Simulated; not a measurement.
# Single-point calculation, with input and output: Ru

- system: Ru (Pm-3m, 1 atom in the cell)
- method: DFT, PBEsol, all-electron LAPW

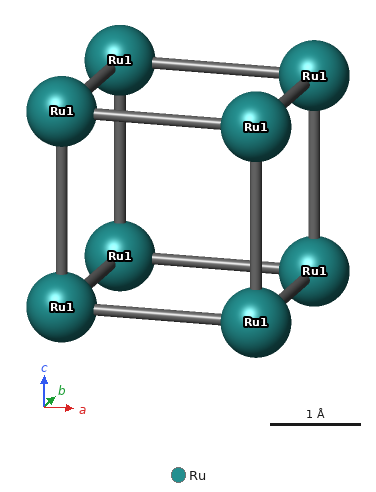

*The input geometry (ball-and-stick view of the cell of the calculation, seen slightly off an axis; atoms are numbered from 1 in the order of the input). An atom can appear more than once, as a periodic image.*

Near neighbours in the periodic cell (some may lie outside the picture): Ru has 6 Ru at 2.25 Å.

Input
```yaml
crystal:
  lattice:
    - [2.2540683885, 0.0, 0.0]
    - [0.0, 2.2540683885, 0.0]
    - [0.0, 0.0, 2.2540683885]
  atoms:
    - { symbol: Ru, position: [0.0, 0.0, 0.0], spin: 2.0 }
kpoints:
  mp_grid: { grid: [15, 15, 15] }
scf:
  occupations: { method: fermi_dirac, width: 0.1 }
  max_iter: 80
hamiltonian:
  xc: pbesol
  pseudopotentials: { kind: all_electron, lapw: { basis_error: 0.001 } }
output:
  forces: true
  stress: true
  eigenvalues: true
  populations: true
```

Run as:
```bash
dft run input.yaml --threads 1 --pin off --max-ram 2048MiB --backend cpu --events-out ev --progress --plain --runs-dir out
```

Output
```
Error: inconsistent input (magnetization.spin_polarized): false but per-atom `spin:`, `per_species`, `initial_magnetization`, `magnetic_field`, or `spin_locking` is set
```

Outcome

```json
{"quantity": "outcome", "value": "refused by the program"}
{"quantity": "space group (tolerance 0.01 Å)", "value": "Pm-3m (221)"}
{"quantity": "hardware", "value": "1 thread of Intel Xeon @ 2.50GHz (Skylake/Cascade Lake), 32 GiB of memory available, shared host"}
```

The input was spoiled on purpose: a moment without spin polarisation (`magnetization` and `crystal.atoms[0].spin`). The program refused the input: “inconsistent input (magnetization.spin_polarized): false but per-atom `spin:`, `per_species`, `initial_magnetization`, `magnetic_field`, or `spin_locking` is set”

Time and hardware: the run behind this lasted 0.03 s of wall time on one thread of Intel Xeon Platinum 8259CL (Skylake/Cascade Lake). The machine was shared, so the time is rough. The program was a development build.
